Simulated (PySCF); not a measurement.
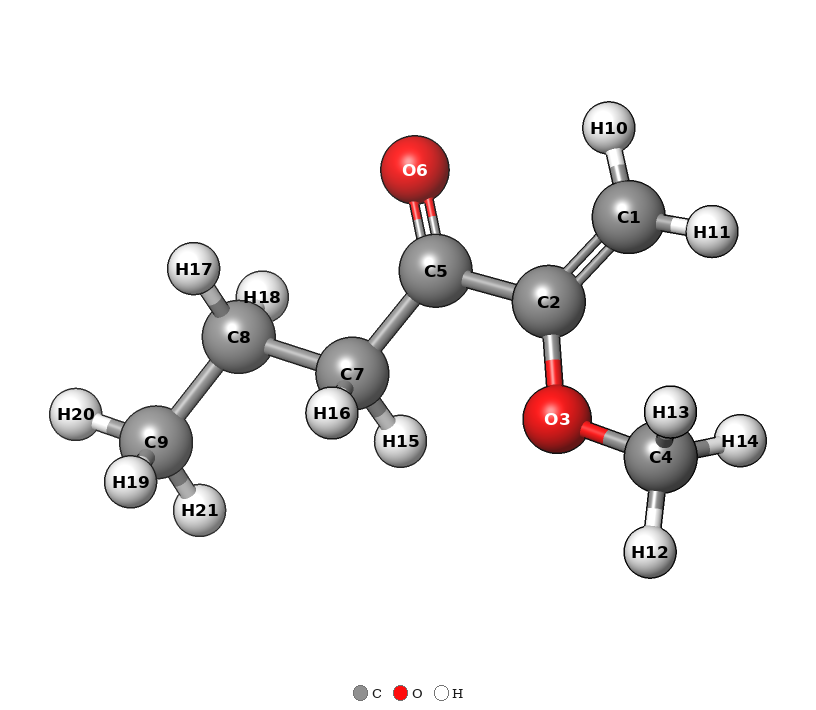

The geometry was computed by an optimisation with GFN2-xTB. No frequency run is at hand to confirm it as a minimum. Electric field gradients from the ground-state density, PBE0/pcSseg-1 (PySCF 2.14.0), non-relativistic apart from any core potentials.

Give the largest field-gradient component, the quadrupole coupling constant and the asymmetry for 17O at O3 (Q = −25.6 mb), 17O at O6 (Q = −25.6 mb), 2H at H10 (Q = 2.86 mb), 2H at H11 (Q = 2.86 mb).

| atom | V_zz (a.u.) | e²qQ/h (MHz) | η |
| --- | --- | --- | --- |
| O3 | 1.891 | −11.38 | 0.67 |
| O6 | −1.928 | 11.60 | 0.43 |
| H10 | 0.336 | 0.226 | 0.05 |
| H11 | 0.344 | 0.231 | 0.06 |

Cost: the PBE0/pcSseg-1 NMR shielding run behind this (21 atoms in its input) took 90 s (wall time) on one thread of Intel Xeon at 2.7 GHz, with a peak memory of 0.94 GiB. The host was shared with other jobs, which can slow a run.
